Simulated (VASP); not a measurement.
## Sn2C: band edges, masses and strain

Wanted: where the band edges of Sn2C lie, how heavy the carriers are and how strain moves the gap. The cell is generated by rule, not measured, and may not be a known phase.

Calculated with VASP 6.6.1; PBE; plane waves and PAW (C, Sn_d), in the first sound run; inputs show where later runs differ.

The structure was built from a prototype and need not be the compound's stable phase.

## 1. Set-up

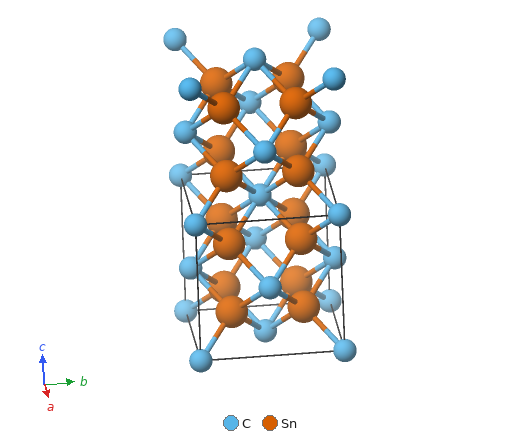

The cell as given, slightly off an axis (carbon blue, tin orange). 1×1×2 cells are drawn. This picture shows the conventional cell, with its axes. Some periodic images of atoms are drawn too.

Coordinates:

```xyz
3
Lattice="0.0000 2.5928 2.5928 2.5928 0.0000 2.5928 2.5928 2.5928 0.0000" Properties=species:S:1:pos:R:3 pbc="T T T"
C     0.0000    0.0000    0.0000
Sn    1.2964    1.2964    1.2964
Sn    3.8891    3.8891    3.8891
```

## 2. Relaxation of the atoms

The cell is kept as given; the atoms are relaxed first, so that no residual force shifts the band edges.

INCAR

```
SYSTEM = Sn2C
PREC = Accurate
ENCUT = 520
EDIFF = 1E-06
NELM = 100
ISMEAR = 0
SIGMA = 0.02
LREAL = .FALSE.
ALGO = Normal
GGA = PE
NBANDS = 22
LORBIT = 11
LWAVE = .FALSE.
LCHARG = .FALSE.
KPAR = 4
IBRION = 2
NSW = 40
ISIF = 2
EDIFFG = -0.005
```

POSCAR

```
Sn2C
1.0
    0.0000000000      2.5927600000      2.5927600000
    2.5927600000      0.0000000000      2.5927600000
    2.5927600000      2.5927600000      0.0000000000
C Sn
1 2
Direct
    0.0000000000      0.0000000000      0.0000000000
    0.2500000000      0.2500000000      0.2500000000
    0.7500000000      0.7500000000      0.7500000000
```

KPOINTS

```
Automatic mesh
0
Gamma
10 10 10
0 0 0
```

PAW data sets: C and Sn_d (PBE family, release 64).

Run with:

```
> mpirun -np 4 vasp_std
```

The log of the run:

```text
[banner, memory and clock lines left out]
running    4 mpi-ranks, on    1 nodes
 distrk:  each k-point on    1 cores,    4 groups
 distr:  one band on    1 cores,    1 groups

 POSCAR found type information on POSCAR C Sn
 POSCAR found :  2 types and       3 ions
 LDA part: xc-table for (Slater+PW92), standard interpolation
 POSCAR, INCAR and KPOINTS ok, starting setup
 FFT: planning ... GRIDC
 FFT: planning ... GRID_SOFT
 FFT: planning ... GRID
 WAVECAR not read
 entering main loop
       N       E                     dE             d eps       ncg     rms          rms(c)
DAV:   1     0.258944301835E+03    0.25894E+03   -0.16126E+04  2206   0.273E+03
DAV:   2     0.188146434711E+02   -0.24013E+03   -0.23115E+03  2098   0.499E+02
DAV:   3    -0.607233726226E+01   -0.24887E+02   -0.23958E+02  2368   0.145E+02
DAV:   4    -0.690036943362E+01   -0.82803E+00   -0.82043E+00  2392   0.269E+01
DAV:   5    -0.692379642904E+01   -0.23427E-01   -0.23421E-01  2682   0.440E+00    0.942E+00
DAV:   6    -0.507529806217E+01    0.18485E+01   -0.39890E+00  2780   0.242E+01    0.481E+00
DAV:   7    -0.505057398455E+01    0.24724E-01   -0.58592E-01  2296   0.455E+00    0.240E+00
DAV:   8    -0.500556580610E+01    0.45008E-01   -0.52553E-02  3248   0.169E+00    0.450E-01
DAV:   9    -0.500035434682E+01    0.52115E-02   -0.62402E-03  2876   0.108E+00    0.714E-02
DAV:  10    -0.500039344484E+01   -0.39098E-04   -0.14785E-03  3036   0.304E-01    0.292E-02
DAV:  11    -0.500038536329E+01    0.80815E-05   -0.38872E-05  2932   0.706E-02    0.158E-02
DAV:  12    -0.500038556341E+01   -0.20012E-06   -0.10549E-05  2888   0.424E-02    0.287E-03
DAV:  13    -0.500038440777E+01    0.11556E-05   -0.34104E-07  1556   0.502E-03    0.564E-04
DAV:  14    -0.500038431132E+01    0.96449E-07   -0.66045E-08  1538   0.257E-03
 curvature:   0.00 expect dE= 0.000E+00 dE for cont linesearch  0.000E+00
 trial: gam= 0.00000 g(F)=  0.146E-48 g(S)=  0.000E+00 ort = 0.000E+00 (trialstep = 0.100E+01)
 search vector abs. value=  0.100E-09
 reached required accuracy - stopping structural energy minimisation
```

The job ended after 5.2 s (4 MPI ranks of Intel Xeon 6975P-C (Granite Rapids), shared host; peak memory 0.66 GiB).

The logs omit lines about the potential files and the build; timing stands in the text.

Parts of OUTCAR (step 2):

```text
ion  position               nearest neighbor table
   1  0.000  0.000  0.000-   3 2.25   3 2.25   3 2.25   2 2.25   3 2.25   2 2.25   2 2.25   2 2.25

  LATTYP: Found a face centered cubic cell.
 ALAT       =     5.1855200000

 Subroutine GETGRP returns: Found 48 space group operations
 (whereof 48 operations were pure point group operations)

The static configuration has the point symmetry O_h .

 Found     47 irreducible k-points:

   k-points           NKPTS =     47   k-points in BZ     NKDIM =     47   number of bands    NBANDS=     22

   dimension x,y,z NGX =    28 NGY =   28 NGZ =   28
   dimension x,y,z NGXF=    56 NGYF=   56 NGZF=   56

   ENCUT  =  520.0 eV  38.22 Ry    6.18 a.u.   6.82  6.82  6.82*2*pi/ulx,y,z

   NELECT =      32.0000    total number of electrons

 k-points in reciprocal lattice and weights: Automatic mesh
   0.00000000  0.00000000  0.00000000       0.001
   0.10000000  0.00000000  0.00000000       0.008
   0.20000000  0.00000000  0.00000000       0.008
   0.30000000  0.00000000  0.00000000       0.008
   0.40000000  0.00000000  0.00000000       0.008
   0.50000000  0.00000000  0.00000000       0.004
   0.10000000  0.10000000  0.00000000       0.006
   0.20000000  0.10000000  0.00000000       0.024
   0.30000000  0.10000000  0.00000000       0.024
[...]
-0.30000000  0.40000000  0.20000000       0.024
  -0.30000000  0.50000000  0.20000000       0.012

 average (electrostatic) potential at core
       1 -38.9718       2 -90.8316       3 -90.8316

 E-fermi :  17.3078

 k-point     1 :       0.0000    0.0000    0.0000
  band No.  band energies     occupation
    ...
     14      13.5885      2.00000
     15      13.5885      2.00000
     16      15.9798      2.00000
     17      15.9798      2.00000
     18      15.9798      2.00000
     19      21.3588      0.00000
     20      23.3030      0.00000
     21      23.3030      0.00000
     22      23.3030      0.00000

 k-point     2 :       0.1000    0.0000    0.0000
  band No.  band energies     occupation
    ...
     14      13.2976      2.00000
     15      13.7653      2.00000
     16      16.2512      2.00000
     17      16.3967      2.00000
     18      16.3967      2.00000
     19      22.0621      0.00000
     20      22.7944      0.00000
     21      22.7944      0.00000
     22      23.2751      0.00000

 k-point     3 :       0.2000    0.0000    0.0000
  band No.  band energies     occupation
    ...
     14      12.7945      2.00000
     15      13.5536      2.00000
     16      17.0923      2.00000
     17      17.1291      2.00000
     18      17.1291      2.00000
     19      21.6763      0.00000
     20      22.2343      0.00000
     21      22.2343      0.00000
     22      25.3696      0.00000

  Total       32.5261021     32.5261021     32.5261021      0.0000000      0.0000000      0.0000000
  in kB     1494.9465096   1494.9465096   1494.9465096      0.0000000      0.0000000      0.0000000
  external PRESSURE =    1494.9465096 kB  Pullay stress =       0.0000000 kB

  energy-cutoff  :      520.00
  volume of cell :       34.86
      direct lattice vectors                 reciprocal lattice vectors
     0.000000000  2.592760000  2.592760000    -0.192844691  0.192844691  0.192844691
     2.592760000  0.000000000  2.592760000     0.192844691 -0.192844691  0.192844691
     2.592760000  2.592760000  0.000000000     0.192844691  0.192844691 -0.192844691

 POSITION                                       TOTAL-FORCE (eV/Angst)
 -----------------------------------------------------------------------------------
      0.00000      0.00000      0.00000        -0.000000      0.000000      0.000000
      1.29638      1.29638      1.29638         0.000000      0.000000      0.000000
      3.88914      3.88914      3.88914        -0.000000     -0.000000     -0.000000
 -----------------------------------------------------------------------------------
    total drift:                                0.000000      0.000000      0.000000

  FREE ENERGIE OF THE ION-ELECTRON SYSTEM (eV)
  ---------------------------------------------------
  free  energy   TOTEN  =        -5.0003843113 eV

  energy  without entropy=       -4.9997320742  energy(sigma->0) =       -5.00005819

 reached required accuracy - stopping structural energy minimisation

 total charge
# of ion       s       p       d       tot
------------------------------------------
    1        1.039   1.431   0.000   2.469
    2        1.288   1.518  10.336  13.142
    3        1.288   1.518  10.336  13.142
--------------------------------------------------
tot          3.614   4.468  20.672  28.754

[... 3 further parts left out ...]
```

CONTCAR:

```
Sn2C
   1.00000000000000
     0.0000000000000000    2.5927600000000002    2.5927600000000002
     2.5927600000000002    0.0000000000000000    2.5927600000000002
     2.5927600000000002    2.5927600000000002    0.0000000000000000
  C               Sn
     1     2
Direct
     0.0000000000000000    0.0000000000000000    0.0000000000000000
     0.2500000000000000    0.2500000000000000    0.2500000000000000
     0.7500000000000000    0.7500000000000000    0.7500000000000000
```

The run keeps the 48 symmetry operations of its start, so it cannot find a distortion of lower symmetry.

The forces vanish from the start, and no atom moves.

This step gave:

```
SCF cycles              : 14
electrons               : 32
bands                   : 22
irreducible k-points    : 47
symmetry operations     : 48
free energy (TOTEN)     : -5.000 eV
energy at zero smearing : -5.000 eV
Fermi energy            : 17.31 eV
pressure                : 149.5 GPa
metallic                : yes
```

## 3. Bands on a dense mesh

A dense even mesh and a path are solved together, since either alone can miss a band edge.

INCAR, as its differences from that of step 2:

```diff
@@ -10,3 +10,3 @@
 GGA = PE
-NBANDS = 22
+NBANDS = 29
 LORBIT = 11
@@ -15,5 +15,2 @@
 KPAR = 4
-IBRION = 2
-NSW = 40
 ISIF = 2
-EDIFFG = -0.005
```

POSCAR is that of step 2.

KPOINTS

```
Automatic mesh
0
Gamma
14 14 14
0 0 0
```

KPOINTS_OPT

```
Line mode
24
Line-mode
Reciprocal
  0.00000000   0.00000000   0.00000000 GAMMA
  0.50000000   0.00000000   0.50000000 X

  0.50000000   0.00000000   0.50000000 X
  0.50000000   0.25000000   0.75000000 W

  0.50000000   0.25000000   0.75000000 W
  0.37500000   0.37500000   0.75000000 K

  0.37500000   0.37500000   0.75000000 K
  0.00000000   0.00000000   0.00000000 GAMMA

  0.00000000   0.00000000   0.00000000 GAMMA
  0.50000000   0.50000000   0.50000000 L

  0.50000000   0.50000000   0.50000000 L
  0.62500000   0.25000000   0.62500000 U

  0.62500000   0.25000000   0.62500000 U
  0.50000000   0.25000000   0.75000000 W

  0.50000000   0.25000000   0.75000000 W
  0.50000000   0.50000000   0.50000000 L

  0.50000000   0.50000000   0.50000000 L
  0.37500000   0.37500000   0.75000000 K

  0.62500000   0.25000000   0.62500000 U
  0.50000000   0.00000000   0.50000000 X
```

Run with:

```
> mpirun -np 4 vasp_std
```

The log of the run:

```text
[... set-up lines as in an earlier step ...]
 entering main loop
       N       E                     dE             d eps       ncg     rms          rms(c)
DAV:   1     0.286018246515E+03    0.28602E+03   -0.14460E+04  7109   0.207E+03
DAV:   2     0.266218138723E+02   -0.25940E+03   -0.24242E+03  6079   0.468E+02
DAV:   3    -0.591374655908E+01   -0.32536E+02   -0.31565E+02  6727   0.127E+02
DAV:   4    -0.688624638416E+01   -0.97250E+00   -0.96933E+00  7003   0.232E+01
DAV:   5    -0.690795932995E+01   -0.21713E-01   -0.21710E-01  7363   0.344E+00    0.942E+00
DAV:   6    -0.508197023112E+01    0.18260E+01   -0.16734E+00  8465   0.184E+01    0.443E+00
DAV:   7    -0.505232991863E+01    0.29640E-01   -0.56026E-01  6717   0.339E+00    0.253E+00
DAV:   8    -0.500457335474E+01    0.47757E-01   -0.36826E-02  7917   0.102E+00    0.326E-01
DAV:   9    -0.500135842836E+01    0.32149E-02   -0.26031E-03  8798   0.673E-01    0.850E-02
DAV:  10    -0.500135496945E+01    0.34589E-05   -0.11290E-03  9324   0.220E-01    0.215E-02
DAV:  11    -0.500134952774E+01    0.54417E-05   -0.41332E-05  9155   0.645E-02    0.919E-03
DAV:  12    -0.500134994115E+01   -0.41341E-06   -0.45006E-06  7015   0.176E-02
   1 F= -.50013499E+01 E0= -.50011574E+01  d E =-.385129E-03
 Start KPOINTS_OPT (optional k-point list driver)
k-point batch [1-104\240]
       N       E                     dE             ncg
DAV:   1     0.315365408305E+05   -0.61977E+05     7062
DAV:   2     0.431268811516E+04   -0.27224E+05     6090
DAV:   3     0.965442926155E+03   -0.33472E+04     6973
DAV:   4     0.863373740692E+03   -0.10207E+03     6990
DAV:   5     0.860877750415E+03   -0.24960E+01     7957
DAV:   6     0.860809623234E+03   -0.68127E-01     7412
DAV:   7     0.860805177499E+03   -0.44457E-02     8822
DAV:   8     0.860805164012E+03   -0.13487E-04     6065
DAV:   9     0.860805163686E+03   -0.32602E-06     4436
[...]
k-point batch [209-240\240]
       N       E                     dE             ncg
DAV:   1     0.971773090851E+05   -0.32172E+05     2165
DAV:   2     0.887070164891E+05   -0.84703E+04     1874
DAV:   3     0.876555631905E+05   -0.10515E+04     2101
DAV:   4     0.876243615995E+05   -0.31202E+02     2210
DAV:   5     0.876235827324E+05   -0.77887E+00     2420
DAV:   6     0.876235599738E+05   -0.22759E-01     2398
DAV:   7     0.876235586939E+05   -0.12799E-02     2636
DAV:   8     0.876235586905E+05   -0.34264E-05     1945
DAV:   9     0.876235586903E+05   -0.15201E-06     1324
```

It took 25 s on 4 MPI ranks; peak memory 1.1 GiB.

OUTCAR, selected parts (step 3):

```text
The static configuration has the point symmetry O_h .

 Found    104 irreducible k-points:

   k-points           NKPTS =    104   k-points in BZ     NKDIM =    104   number of bands    NBANDS=     29

   NELECT =      32.0000    total number of electrons

 E-fermi :  17.3729

 k-point     1 :       0.0000    0.0000    0.0000
  band No.  band energies     occupation
    ...
     14      13.5599      2.00000
     15      13.5599      2.00000
     16      15.9780      2.00000
     17      15.9780      2.00000
     18      15.9780      2.00000
     19      21.3579      0.00000
     20      23.3094      0.00000
     21      23.3094      0.00000
     22      23.3094      0.00000
     23      26.4848      0.00000
    ...

 k-point     2 :       0.0714    0.0000    0.0000
  band No.  band energies     occupation
    ...
     14      13.3990      2.00000
     15      13.7347      2.00000
     16      16.1020      2.00000
     17      16.2062      2.00000
     18      16.2062      2.00000
     19      21.8280      0.00000
     20      23.0109      0.00000
     21      23.0109      0.00000
     22      23.1921      0.00000
     23      26.9589      0.00000
    ...

  Total       32.3393842     32.3393842     32.3393842     -0.0000000     -0.0000000      0.0000000
  in kB     1486.3646889   1486.3646889   1486.3646889     -0.0000000     -0.0000000      0.0000000
  external PRESSURE =    1486.3646889 kB  Pullay stress =       0.0000000 kB

 POSITION                                       TOTAL-FORCE (eV/Angst)
 -----------------------------------------------------------------------------------
      0.00000      0.00000      0.00000        -0.000000     -0.000000      0.000000
      1.29638      1.29638      1.29638        -0.000000     -0.000000     -0.000000
      3.88914      3.88914      3.88914         0.000000      0.000000      0.000000
 -----------------------------------------------------------------------------------
    total drift:                                0.000000      0.000000      0.000000

  FREE ENERGIE OF THE ION-ELECTRON SYSTEM (eV)
  ---------------------------------------------------
  free  energy   TOTEN  =        -5.0013499412 eV

  energy  without entropy=       -5.0009648118  energy(sigma->0) =       -5.00115738

 total charge
# of ion       s       p       d       tot
------------------------------------------
    1        1.037   1.428   0.000   2.465
    2        1.280   1.526  10.337  13.143
    3        1.280   1.526  10.337  13.143
--------------------------------------------------
tot          3.598   4.479  20.673  28.750

[... 6 parts as in an earlier step ...]

[... 6 further parts left out ...]
```

This step gave:

| Property | Result |
| --- | --- |
| SCF cycles | 12 |
| bands | 29 |
| irreducible k-points | 104 |
| free energy (TOTEN) | -5.001 eV |
| energy at zero smearing | -5.001 eV |
| Fermi energy | 17.37 eV |
| pressure | 148.6 GPa |

Electronic bands along the path, in eV, zero at the Fermi level; # counts the bands kept:

```tsv
point	#2	#3	#4	#5	#6	#7	#8	#9
Γ	-3.81	-3.81	-3.81	-1.39	-1.39	-1.39	3.98	5.94
X	-8.33	-8.33	-4.48	-3.81	3.55	4.93	4.93	9.37
W	-11.01	-9.59	-0.07	0.33	0.56	0.56	6.04	6.04
K	-11.00	-7.51	-3.68	-0.07	2.49	3.19	3.76	7.03
Γ	-3.81	-3.81	-3.81	-1.39	-1.39	-1.39	3.98	5.94
L	-5.33	-5.33	-4.36	0.03	0.03	1.80	4.07	7.23
U	-11.00	-7.51	-3.68	-0.07	2.49	3.19	3.76	7.03
W	-11.01	-9.59	-0.07	0.33	0.56	0.56	6.04	6.04
L	-5.33	-5.33	-4.36	0.03	0.03	1.80	4.07	7.23
K	-11.00	-7.51	-3.68	-0.07	2.49	3.19	3.76	7.03
jump to U	-11.00	-7.51	-3.68	-0.07	2.49	3.19	3.76	7.03
X	-8.33	-8.33	-4.48	-3.81	3.55	4.93	4.93	9.37
```

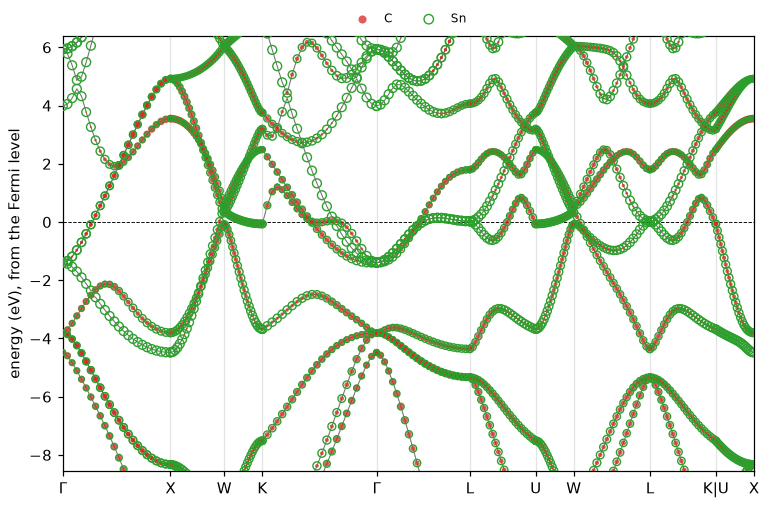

Electronic bands along the path; dots are coloured as in the legend, and their area grows with the weight.

Of the bands kept, 3 cross the Fermi level on this path.

[end of part 1 of 2]

[Lines on the potential files, build, host, timing and source positions are cut from VASP's logs without a mark.]

[Logs are printed without paths, hosts, clocks, repeated set-up lines and the standing remarks that a program may print on its own settings, such as how far it seeks lower states.]

[Hosts, paths, dates, database ids (printed as entryN), source tags and the programs' standing remarks are cut or masked in the printed files.]

[In band tables of VASP the shares of atoms and orbitals are scaled to a sum of 1 inside the atoms' spheres.]
